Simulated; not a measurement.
# YNb: one candidate of a structure search, part 2 of 2

Where does this trial cell of YNb go when cell and atoms are let free?

DFT PBE, scalar-relativistic, plane waves, PAW. The steps go on from the part before.

**5. Relaxation on the finer mesh**

The end of the coarse run is made exact in the group found at a tolerance of 0.06 Å and reduced to its primitive cell.

input.yaml

```yaml
crystal:
  lattice:
    - [3.6171118387, 0.0, 0.0]
    - [0.0, 3.6171118387, 0.0]
    - [0.0, 0.0, 3.6171118387]
  atoms:
    - { symbol: "Y", position: [0.0, 0.0, 0.0] }
    - { symbol: Nb, position: [0.5, 0.5, 0.5] }
basis:
  ecutwfc: 420
kpoints:
  mp_grid: { grid: [16, 16, 16] }
hamiltonian:
  xc: pbe
scf:
  occupations: { method: gaussian, width: 0.1 }
output:
  forces: true
  stress: true
  eigenvalues: true
  write_density: true
  write_potential: true
  elf: true
  volumetric_format: npy
relax:
  adjacent_minimum: "off"
  f_tol: 0.01
  max_steps: 80
  cell: { stress_tol: 0.05 }
```

Command:

```sh
$ dft run input.yaml --threads 1 --pin off --max-ram 2048MiB --backend cpu --events-out ev --progress --plain --runs-dir out
```

Log, cut to the lines that bear on the results:

```text
Warning: RAYON_NUM_THREADS=1 ignored (pool sized by the plan → 1); use --threads N
[...]
Pseudopotentials: kind: paw
Pseudopotential: Y, paw, valence charge 11, recommended cutoff 420 eV (normal), Y.paw
Pseudopotential: Nb, paw, valence charge 13, recommended cutoff 420 eV (normal), Nb.paw
Functional definition: PBE
[...]
Crystal: 2 atoms, lattice volume = 47.324 Å³
Basis set: ecut = 420 eV, 925 PW (Γ), exchange–correlation on 50×50×50 points (8 copies of the dense FFT grid, shifted against one another)
Bands: 16, of which v1, the nominal top of the filled ones, is band 12 counted from 1 (11 counted from 0)
Symmetry: 48 space group operations
Space group: Pm-3m (ITA 221), of the structure as read, at distance tolerance 3.6e-5 Å
k-points: 165 of 4096
[...]
SCF iter   1: F=—  HF=-8399.793464 eV  |F-HF|=—  |Δ(HF+E_count)|=         —  Δρ=3.45e-3  dr2=1.06e-2  ethr=1.77e-3  ⟨swp⟩=5.0  Hψ=11375  notcnv=0
[...]
       -0.000000      -0.001273      -0.000000
       -0.000000      -0.000000      -0.001273
  P = ⅓ Tr σ = -0.0013 GPa (-0.013 kbar)
--- Band table (eV; the first three rows and the last of 165) ---
  k-point 0: bands = ["-41.3111", "-28.2071", "-17.3533", "-17.3533", "-17.3533", "-8.1513", "-8.1513", "-8.1513", "8.1391", "10.8458", "10.8458", "14.1567", "14.1567", "14.1567", "17.0995", "17.0995"]
[...]
--- Relaxed structure (3 steps of the walk, 3 accepted, 1 SCFs on fresh bases) ---
  F+E_penalty+E_count = -8399.79286203 eV   max|allowed force component| = 2.077e-29 eV/Å   (the final SCF, on the basis selected at the relaxed cell)
  cell:  # Å, volume = 47.1010 Å³
    - [3.6114094165074913, -4.012354050806742e-34, 3.5308715647099327e-34]
    - [-1.4444474582904269e-34, 3.6114094165074913, -1.6049416203226965e-35]
    - [1.6049416203226964e-34, -1.6049416203226965e-35, 3.6114094165074913]
  atoms:
    - { symbol: Y, position: [-1.2534752254276814e-34, -2.0177505775754034e-48, -1.1092701109999658e-36] }
    - { symbol: Nb, position: [0.49999999999999994, 0.49999999999999994, 0.49999999999999994] }
```

Wall time 54 s (1 thread of Arm Neoverse N1, shared host); peak memory 0.41 GiB.

Step by step:

| step | energy from step 1 (eV/cell) | largest force component (eV/Å) | pressure (GPa) | volume (Å³) |
| --- | --- | --- | --- | --- |
| 1 | 0.0000 | 0.0000 | -0.36 | 47.32 |
| 2 | -0.0002 | 0.0000 | 0.26 | 46.94 |
| 3 | -0.0003 | 0.0000 | 0.00 | 47.10 |
| 4 | -0.0003 | 0.0000 | 0.00 | 47.10 |

Step 1 is the start. Step 4 repeats the geometry before it on a plane-wave basis chosen anew for that cell, so its energy need not be comparable with the rows above.

|  | before | after | change |
| --- | --- | --- | --- |
| a (Å) | 3.617 | 3.611 | -0.2 % |
| b (Å) | 3.617 | 3.611 | -0.2 % |
| c (Å) | 3.617 | 3.611 | -0.2 % |
| volume (Å³/atom) | 23.66 | 23.55 | -0.5 % |
| shortest distance (Å) | 3.133 | 3.128 | -0.2 % |
| space group (0.01 Å) | Pm-3m | Pm-3m | same |

Forces and stress were held to the start's 48 operations: a distortion of lower symmetry was not tested.

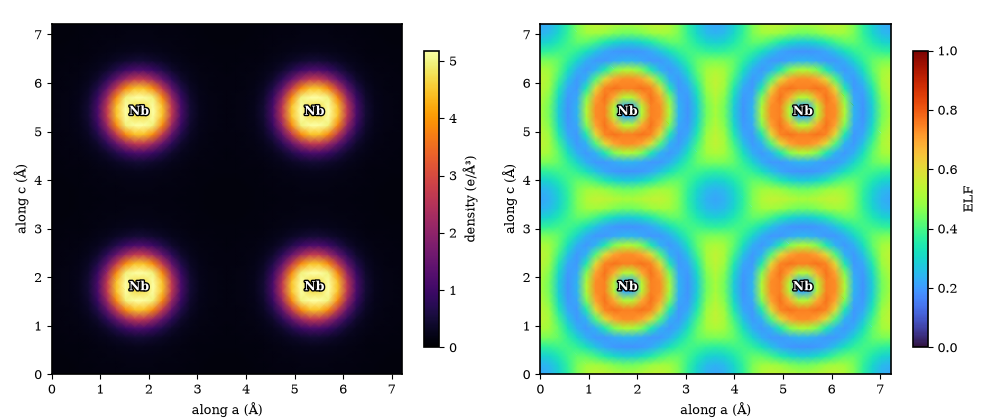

Density (left) and ELF (right) in a lattice plane of the grid's cell (edges 3.61 and 3.61 Å, at 0.500 of the third edge), which holds Nb. Only atoms in the plane are labelled. Both are smooth fields of the valence electrons: close to the nuclei they are not physical.

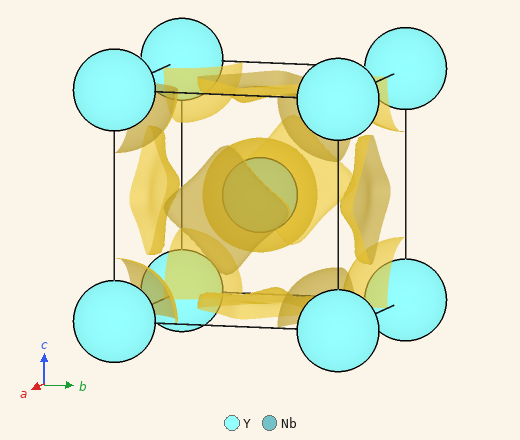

Surface of ELF = 0.48, drawn in one cell.

Outside the cores ELF peaks at 0.54 between the atoms, 1.9 Å from Nb.

**6. A further run, with the input changed**

input.yaml

```yaml
crystal:
  lattice:
    - [1.9110748, 0.0, 0.0]
    - [0.0, 1.9110748, 0.0]
    - [0.0, 0.0, 1.9110748]
  atoms:
    - { symbol: "Y", position: [0.0, 0.0, 0.0] }
    - { symbol: Nb, position: [0.5, 0.5, 0.5] }
basis:
  ecutwfc: 420
kpoints:
  mp_grid: { grid: [16, 16, 16] }
hamiltonian:
  xc: pbe
scf:
  occupations: { method: gaussian, width: 0.1 }
  max_iter: 50
output:
  forces: true
  eigenvalues: true
  stress: true
```

Command:

```sh
$ dft run input.yaml --threads 1 --pin off --max-ram 2048MiB --backend cpu --events-out ev --progress --plain --runs-dir out
```

Log, cut to the lines that bear on the results:

```text
Warning: RAYON_NUM_THREADS=1 ignored (pool sized by the plan → 1); use --threads N
[...]
[... 4 set-up lines as earlier in the session ...]
[...]
Crystal: 2 atoms, lattice volume = 6.980 Å³
Basis set: ecut = 420 eV, 147 PW (Γ), exchange–correlation on 30×30×30 points (8 copies of the dense FFT grid, shifted against one another)
Bands: 16, of which v1, the nominal top of the filled ones, is band 12 counted from 1 (11 counted from 0)
[... 1 set-up line as earlier in the session ...]
Space group: Pm-3m (ITA 221), of the structure as read, at distance tolerance 1.9e-5 Å
k-points: 165 of 4096
[...]
SCF iter   1: F=—  HF=-8342.678421 eV  |F-HF|=—  |Δ(HF+E_count)|=         —  Δρ=2.27e0  dr2=2.59e2  ethr=1.77e-3  ⟨swp⟩=6.7  Hψ=16815  notcnv=0
[...]
SCF iter   8: F=-8234.390174 eV  HF=-8234.390174 eV  |F-HF|=2.00e-11  |Δ(HF+E_count)|=   1.34e-8  Δρ=1.02e-6  dr2=3.10e-11  ethr=1.30e-10  ⟨swp⟩=2.3  Hψ=9191  notcnv=0
[...]
SCF converged after 8 iterations
Free energy (F): -8234.390174 eV
[...]
E sigma→0 (E₀):  -8234.388296 eV
Entropy (-TS):   -0.003755 eV (-1.877 meV/atom)
Fermi energy:    90.460844 eV
[...]
--- Forces (eV/Å), atoms counted from 1 ---
  atom   1  Y     -0.00000000     0.00000000     0.00000000
  atom   2  Nb     0.00000000     0.00000000     0.00000000
[...]
--- Stress (GPa, compression-positive) ---
     7638.870212      -0.000000       0.000000
       -0.000000    7638.870212      -0.000000
        0.000000      -0.000000    7638.870212
  P = ⅓ Tr σ = 7638.8702 GPa (76388.702 kbar)
--- Band table (eV; the first three rows and the last of 165) ---
  k-point 0: bands = ["9.2422", "44.8667", "44.8667", "44.8667", "50.2872", "58.2788", "58.2788", "78.3057", "78.3057", "78.3057", "84.7937", "84.7937", "84.7937", "95.4627", "95.4627", "96.6691"]
[...]
```

Run time: 4.3 s. Hardware: 1 thread of Arm Neoverse N1, shared host; peak memory 0.28 GiB.

**7. Checking the result**

The program finished normally. It gives a pressure of 7639 GPa, far from the sound run.

A unit slip has squeezed all distances to about half. The shortest distance in the input is 1.66 Å, between atoms 1 (Y) and 2 (Nb).

The cure: give the lengths in the unit that the input reads.

| run | ending | energy change | pressure (GPa) | gap (eV) | force (eV/Å) | cycles | time |
| --- | --- | --- | --- | --- | --- | --- | --- |
| step 5 | converged | 0 | 0.0 | 0.00 | 0.00 | - | 54 s |
| altered | converged | +82.70 eV/atom | 7638.9 | 0.00 | 0.00 | 8 | 4.3 s |

Changing the structure moves the energy by +82.70 eV/atom, and the pressure goes from 0.0 to 7638.9 GPa.

**8. Outcome**

This closing draws on all 2 parts. Changes of volume or cell count from the first structure of part 1.

```
                              quantity                                                                      value
symmetry at the end (tolerance 0.05 Å)                                                space group Pm-3m (No. 221)
                     conventional cell  a = 3.611 Å, b = 3.611 Å, c = 3.611 Å, α = 90.00°, β = 90.00°, γ = 90.00°
                                volume                                                              23.55 Å³/atom
              energy over the elements                                                              +0.59 eV/atom
                       gap on the mesh                                                               none (metal)
```

The space group Pm-3m (No. 221) is kept, and the volume per atom grows by 45.7 % from the first guess. The formation energy is positive, so the separate elements lie lower. No finished test with a distortion of lower symmetry is shown, so the end may be a saddle point. Other magnetic orders were not searched.
